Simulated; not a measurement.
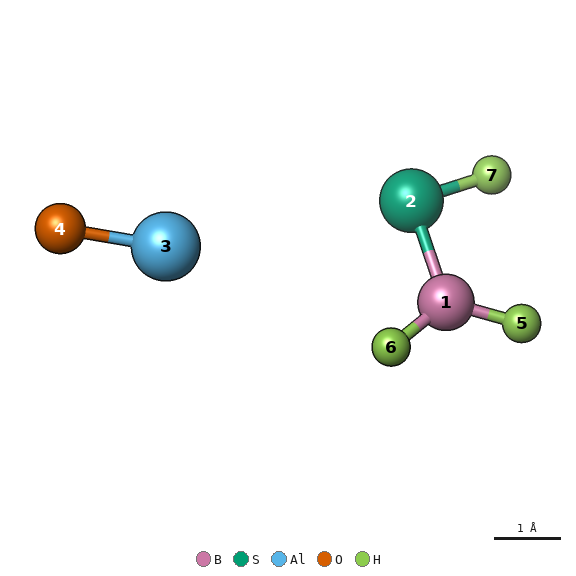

The species has charge −1 and is a spin singlet. Computed geometry: PBE0-D4/def2-TZVPD optimisation. No frequency run is at hand to confirm it as a minimum.

Give the bond lengths.

```csv
bond,length (Å)
B1–S2,1.767
B1–H5,1.196
B1–H6,1.189
S2–H7,1.354
Al3–O4,1.636
```

Cost: the PBE0-D4/def2-TZVPD run behind this (7 atoms in its input) took 86 s of wall time on 2 threads of Intel Xeon Platinum 8488C. The host was shared with other jobs. The program was a development build.
